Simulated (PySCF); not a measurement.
# BHF2 (SMILES FBF) at r2SCAN/def2-TZVPP

What is the vertical singlet–triplet gap of BHF2 at r2SCAN/def2-TZVPP? Input form: a Python script.

Program for the calculation: PySCF 2.14.0.

2 further runs of the same task are left out: 2 set aside as unsound or not needed. Runs told in other sessions of the task aren't counted.

## (1) The molecule

BHF2: 4 atoms, total charge 0, spin state singlet. As SMILES, `FBF`. The shape is that of a PBE0-D4/def2-TZVP optimisation.

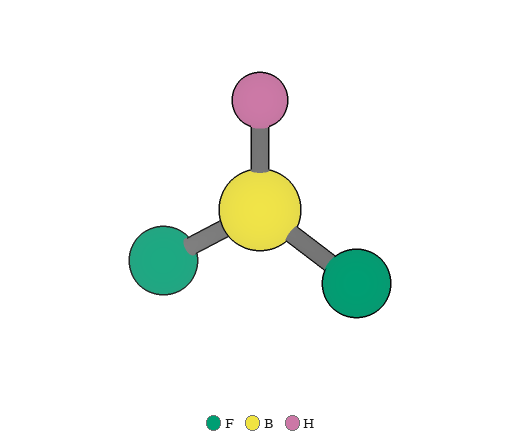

The structure, seen from a chosen angle (fluorine teal, boron yellow, hydrogen pink).

## (2) The energy at r2SCAN/def2-TZVPP

job.py

```python
from pyscf import gto, dft

system = gto.M(
    atom='F 1.154300 0.456900 -0.361900; B -0.001900 -0.031000 0.025200; F -1.095400 0.528700 -0.438900; H -0.057000 -0.954600 0.775600',
    verbose=3,
    basis='def2-tzvpp',
    max_memory=1860,
    charge=0,
    spin=0,
)

myscf = dft.RKS(system)
myscf.xc = 'r2scan'
myscf.conv_tol = 1e-10
myscf.grids.level = 5
myscf.kernel()
if not myscf.converged:
    myscf = myscf.newton().run(myscf.mo_coeff, myscf.mo_occ)

e_final = myscf.e_tot
print('E(%s) = %.9f' % ('R2SCAN', e_final))
```

Command:

```console
$ OMP_NUM_THREADS=1 python job.py
```

The log of the run:

```text
converged SCF energy = -225.249251564735
E(R2SCAN) = -225.249251565
```

Run time: 24 s. Hardware: 1 thread of Arm Neoverse V2, shared host; peak memory 0.59 GiB.

## (3) The triplet

mol.xyz

```xyz
4
BF2H
F      1.154300     0.456900    -0.361900
B     -0.001900    -0.031000     0.025200
F     -1.095400     0.528700    -0.438900
H     -0.057000    -0.954600     0.775600
```

input.py

```python
from pyscf import gto, dft

system = gto.Mole()
system.atom = 'mol.xyz'
system.basis = 'def2-tzvpp'
system.charge = 0
system.max_memory = 1860
system.spin = 2
system.verbose = 3
system.build()

mf = dft.UKS(system, xc='r2scan')
mf.grids.level = 5
mf.conv_tol = 1e-10
mf.kernel()
if not mf.converged:
    mf = mf.newton().run(mf.mo_coeff, mf.mo_occ)

etot = mf.e_tot
print(f'total energy: {etot:.8f} hartree')
```

Command:

```console
$ OMP_NUM_THREADS=1 python input.py
```

The log of the run:

```text
WARN: HOMO -0.0675211374118021 >= LUMO -0.406151669234742

WARN: HOMO -0.0820490071243043 >= LUMO -0.274350072144017

WARN: HOMO -0.087268703227366 >= LUMO -0.3255821344727

WARN: HOMO -0.105035241804259 >= LUMO -0.340750351067971

WARN: HOMO -0.0958291281177246 >= LUMO -0.332966993511171

WARN: HOMO -0.0968684876202524 >= LUMO -0.333317929723659

WARN: HOMO -0.0967786135428597 >= LUMO -0.333232617747729

WARN: HOMO -0.0963829491761388 >= LUMO -0.332960783543303

WARN: HOMO -0.0963964116854115 >= LUMO -0.332982325068272

WARN: HOMO -0.0963785680343889 >= LUMO -0.332978334839339

WARN: HOMO -0.0963775441258505 >= LUMO -0.33297954265737

WARN: HOMO -0.0963774110047595 >= LUMO -0.33298056687952

WARN: HOMO -0.0963773173381988 >= LUMO -0.332980397565102

converged SCF energy = -224.975088863607  <S^2> = 2.0052553  2S+1 = 3.0035015
total energy: -224.97508886 hartree
```

Wall time 56 s (1 thread of Arm Neoverse V2, shared host); peak memory 0.61 GiB.

## (4) Summary of results

At r2SCAN/def2-TZVPP:

```
                                        quantity          value
                           singlet: total energy  -225.24925 Eh
                          singlet: dipole moment         0.82 D
                            singlet: HOMO energy       -9.54 eV
                            singlet: LUMO energy       -0.90 eV
                          singlet: HOMO–LUMO gap        8.63 eV
                           triplet: total energy  -224.97509 Eh
                          triplet: dipole moment         1.51 D
     triplet: HOMO energy (highest over α and β)       -2.62 eV
                                   triplet: ⟨S²⟩          2.005
vertical energy of the triplet above the singlet       7.460 eV
```

What this shows: At this shape the triplet lies 7.46 eV (172 kcal/mol) above the singlet. Mulliken charges (triplet) run from -0.15 on F1 to +0.24 on H4.
